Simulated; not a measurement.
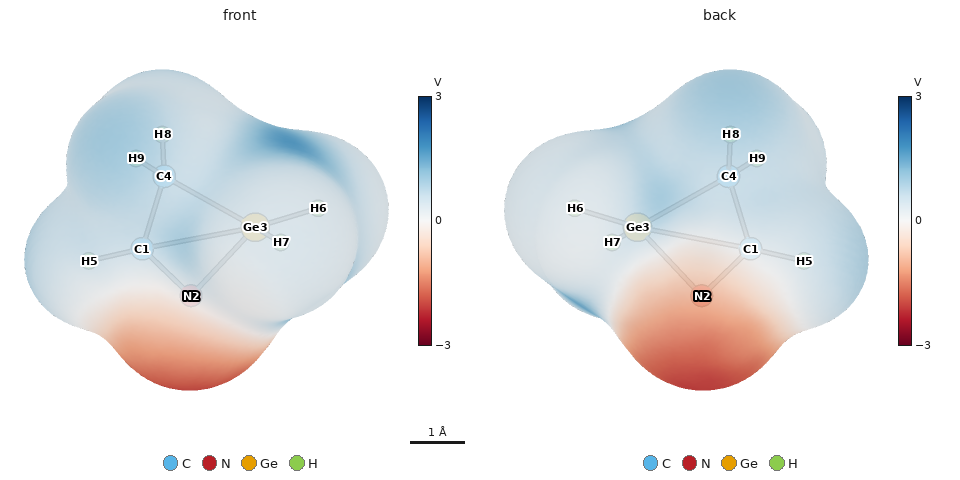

Figure 1: C2H5GeN. The electrostatic potential painted on the density surface at 0.002 e/bohr³, seen from the front and from behind; the colour scale runs from red (negative) to blue (positive).

Geometry: PBE0-D4/def2-TZVP.

Level of theory: RKS PBE0-D4/def2-TZVPP.

Input file:

```
crystal:
  periodic: [false, false, false]
  atoms:
    - {symbol: C, position_ang: [-0.186793, -0.549715, -1.075063]}
    - {symbol: N, position_ang: [1.035909, -0.182485, -1.141527]}
    - {symbol: Ge, position_ang: [0.903932, 0.560555, 0.613007]}
    - {symbol: C, position_ang: [-0.885366, -0.197111, 0.218468]}
    - {symbol: H, position_ang: [-0.675603, -1.079484, -1.903385]}
    - {symbol: H, position_ang: [1.056471, 2.089143, 0.684061]}
    - {symbol: H, position_ang: [1.776040, -0.127037, 1.676749]}
    - {symbol: H, position_ang: [-1.720495, 0.497355, 0.107037]}
    - {symbol: H, position_ang: [-1.215593, -1.057721, 0.803652]}
basis:
  gaussian: {orbitals: def2-TZVPP}
hamiltonian: {xc: pbe0, dispersion: d4}
output: {orbitals: {seedname: orbitals}}
```

Command:

```sh
dft run in.yaml --threads 2 --pin off --events-out ev --progress --plain --max-ram 4352MiB
```

Describe the electrostatic potential map.

Answer. The most negative region (about −2.0 V, or −46 kcal/mol for a unit charge) lies over N2, the most positive (about +1.6 V, or +37 kcal/mol for a unit charge) over Ge3. N2 is a likely acceptor of a hydrogen bond.

Timing: a run of the PBE0-D4/def2-TZVPP single point behind this (9 atoms in its input) took 4 s of wall time on 2 threads of Arm Neoverse V1. The host was shared with other jobs. The program was a development build.
